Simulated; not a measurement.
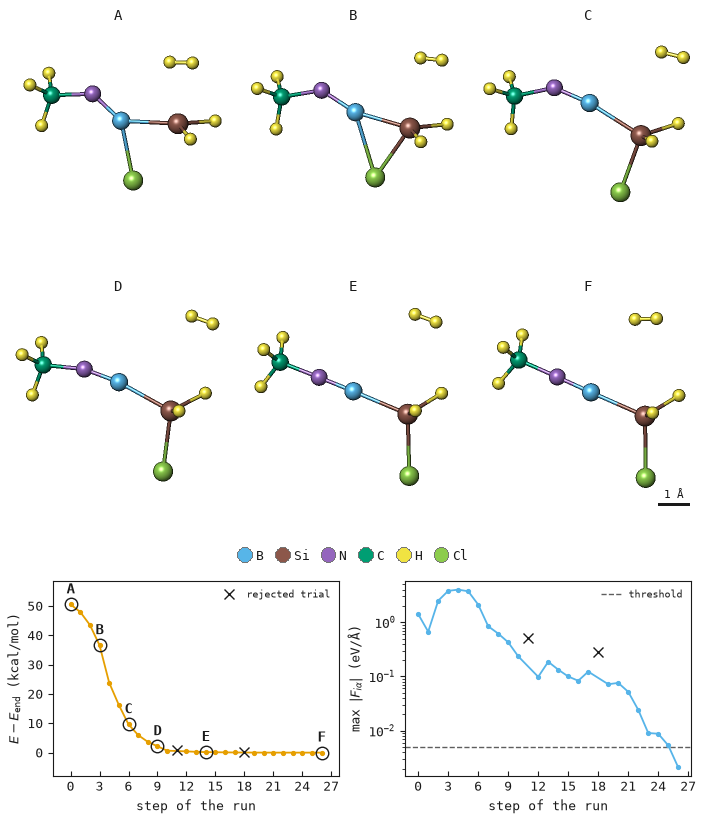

Frames of a relaxation of CH7BClNSi (started from a transition state, displaced along its imaginary mode), marked on the history of the run. Style: ball-and-stick. Shown at a tilt.

These are results of RKS PBE0-D4/def2-TZVP, not measurements.

Input
```yaml
crystal:
  periodic: [false, false, false]
  atoms:
    - {symbol: B, position_ang: [-0.216429, 0.296964, 0.283367]}
    - {symbol: Si, position_ang: [1.424403, 0.177506, 1.347376]}
    - {symbol: N, position_ang: [-0.686876, -0.179536, -0.805241]}
    - {symbol: C, position_ang: [-1.929478, -0.031839, -1.487174]}
    - {symbol: H, position_ang: [2.066870, -1.071524, -0.147851]}
    - {symbol: Cl, position_ang: [-0.705236, 1.508140, 1.798359]}
    - {symbol: H, position_ang: [2.520338, 1.172420, 1.349689]}
    - {symbol: H, position_ang: [1.604661, -0.718459, 2.505329]}
    - {symbol: H, position_ang: [2.734765, -1.121435, 0.266083]}
    - {symbol: H, position_ang: [-1.748468, 0.336844, -2.497603]}
    - {symbol: H, position_ang: [-2.410404, -1.009836, -1.607443]}
    - {symbol: H, position_ang: [-2.654247, 0.640654, -1.004790]}
basis:
  gaussian: {orbitals: def2-TZVP}
hamiltonian: {xc: pbe0, dispersion: d4}
relax: {f_tol: 0.005, max_steps: 200}
```

Command:
```bash
dft run in.yaml --threads 8 --pin off --events-out ev --progress --plain --max-ram 19148MiB
```

Describe the path.

Answer. The largest move after the best rigid fit is that of Cl6, 1.64 Å. Largest moves by element: Cl 1.64 Å, Si 0.73 Å, H 0.61 Å, N 0.46 Å, C 0.22 Å, B 0.02 Å. Near-neighbour distances that change, for instance: B1–Cl6 2.000 → 3.286 Å, Si2–H9 2.139 → 3.319 Å, Si2–H5 2.051 → 3.220 Å, Si2–Cl6 2.551 → 2.060 Å. New bonds form, among them: Si2–Cl6 (2.55 → 2.06 Å). Bonds break, among them: B1–Cl6 (2.00 → 3.29 Å). Among the angles between lasting bonds that change: B1–N3–C4 133.6° → 179.5°, Si2–B1–N3 138.4° → 179.4°, B1–Si2–H7 125.4° → 111.0°. Over 24 accepted moves (26 points after the start) the energy falls by 50.5 kcal/mol. Largest force component: 1.4 eV/Å at the start, 0.0021 eV/Å at the end. The line search rejected the trial steps at points 11, 18 of the run, counted from 0. Cost: 59 s on 8 threads of Arm Neoverse V1, on a shared host. From step 0 to 3: H5 moves most (0.58 Å), energy −13.9 kcal/mol. From step 3 to 6: Cl6 moves most (0.58 Å), energy −27.0 kcal/mol. From step 6 to 9: Cl6 moves most (0.49 Å), energy −7.48 kcal/mol. From step 9 to 14: H and Cl atoms move most (0.39 Å), energy −1.99 kcal/mol. From step 14 to 26: H5 moves most (0.56 Å), energy −0.17 kcal/mol.

```tsv
step	E − E(0), kcal/mol	largest force component, eV/Å	note
0	0.00	1.4123	
1	-2.57	0.6694	
2	-6.99	2.4952	
3	-13.91	3.7943	
4	-26.70	3.9948	
5	-34.28	3.7290	
6	-40.88	2.1142	
7	-44.54	0.8433	
8	-46.85	0.6174	
9	-48.36	0.4269	
10	-49.85	0.2353	
11	-49.62	0.5123	rejected
12	-50.11	0.0985	
13	-50.25	0.1865	
14	-50.35	0.1335	
15	-50.39	0.0999	
16	-50.44	0.0833	
17	-50.47	0.1229	
18	-50.47	0.2865	rejected
19	-50.51	0.0719	
20	-50.52	0.0760	
21	-50.52	0.0521	
22	-50.52	0.0242	
23	-50.52	0.0091	
24	-50.52	0.0088	
25	-50.52	0.0053	
26	-50.52	0.0021
```
